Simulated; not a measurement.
# GeCl₂: infrared lines

GeCl₂, trigonal, space group P3̄m1 (No. 164), with a = 3.851 Å and c = 6.237 Å. The modes were computed with PBEsol by linear response. Each line is drawn with a width of 8 cm⁻¹, chosen for the plot; the lines are those of transverse modes, and the longitudinal ones of polar modes lie higher.

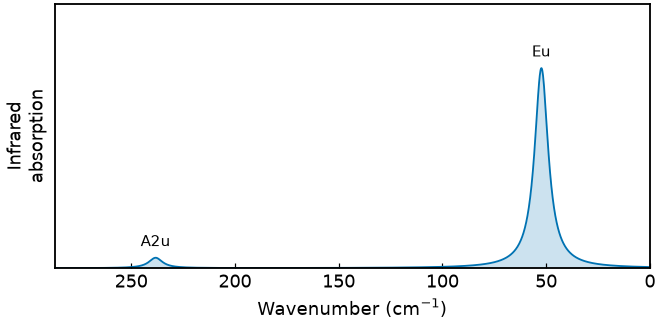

## Questions

1. At which wavenumber is the strongest infrared line?
2. How many lines does the infrared spectrum show, counting those above 3 % of the strongest?

## Answers

1. 52.3 cm⁻¹.
2. Two, although there are 6 optical modes at the zone centre.

| frequency (cm⁻¹) | modes | symmetry | infrared (strongest = 100) |
| --- | --- | --- | --- |
| 52.3 | 2 | Eu | 100 |
| 159.3 | 2 | Eg | 0 |
| 197.6 | 1 | A1g | 0 |
| 238.2 | 1 | A2u | 5.2 |

The structure was drawn up for calculations; no measured crystal of this kind stands behind it. Its layers are held together partly by dispersion forces, which PBEsol leaves out, so spacings and soft modes between them are uncertain.

Run time: 27 s on 4 threads of Arm Neoverse V2, shared host (DFPT phonons, PBEsol, GeCl2, 3 atoms, k-mesh 9×9×4, cutoff 420 eV).
